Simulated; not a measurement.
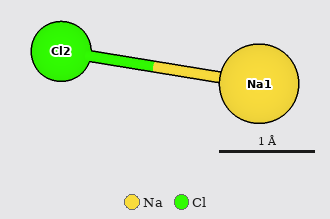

Fig. 1: The structure (ball-and-stick view, seen at a tilt; atoms are numbered from 1 in the order of the input). Sticks mark near contacts. Bond lengths as drawn: Cl–Na 2.36 Å.

# Single-point calculation, with input and output: NaCl

- system: NaCl
- method: r2SCAN/6-31G*, RKS, dispersion D4

**The input**
```yaml
crystal:
  periodic: [false, false, false]
  atoms:
    - {symbol: Na, position_ang: [-1.154030, 0.986730, 5.466060]}
    - {symbol: Cl, position_ang: [-0.511030, -0.523690, 3.773700]}
basis:
  gaussian:
    orbitals: "6-31G*"
total_charge: 0
magnetization:
  spin_polarized: false
  initial_magnetization: 0
hamiltonian:
  xc: r2scan
  dispersion: d4
```

Run on 1 thread of Intel Xeon @ 2.50GHz (Skylake/Cascade Lake), 189 GiB of memory available, shared host.

Command:
```bash
dft run molecule.yaml --threads 1 --pin off --max-ram 2610MiB --events-out events.jsonl --progress --plain --runs-dir runs
```

**The program's output**
```
Functional definition: r2SCAN
  name "r2SCAN"
  parameter k0 = 0.174
  parameter k1 = 0.065
  parameter a1 = 4.9479
  exchange = r2scan_x(k0 = k0, k1 = k1, a1 = a1)
  correlation = r2scan_c
427 factors; their error is unknown
mean field evaluation 1: about -16936.8328 eV, gradient 2.1e1 eV
mean field evaluation 2: about -16934.0365 eV, gradient 3.7e1 eV
mean field evaluation 4: about -16938.3807 eV, gradient 8.3e-1 eV
mean field evaluation 8: about -16938.3438 eV, gradient 2.7e-2 eV
mean field -16938.34375260 eV, -622.4726516862 hartree, gradient 2.7e-5 eV, S^2 0.000000; 0 other end points of the search recorded, 0 dependent functions left out
reference -16938.34377433 eV, -622.4726524850 hartree; 14, 14 occupied and 24, 24 virtual orbitals, 427 factors
Total energy: -16938.34682391 eV, -622.4727645550 hartree
```

**Summary**

```csv
quantity,value
outcome,converged
total energy,−622.472765 hartree
SCF energy,−622.472652 hartree
dispersion energy,−0.000112 hartree
basis functions,38
SCF solution under orbital rotations,stable
wall time,2.1 s
peak memory,0.1 GiB
```
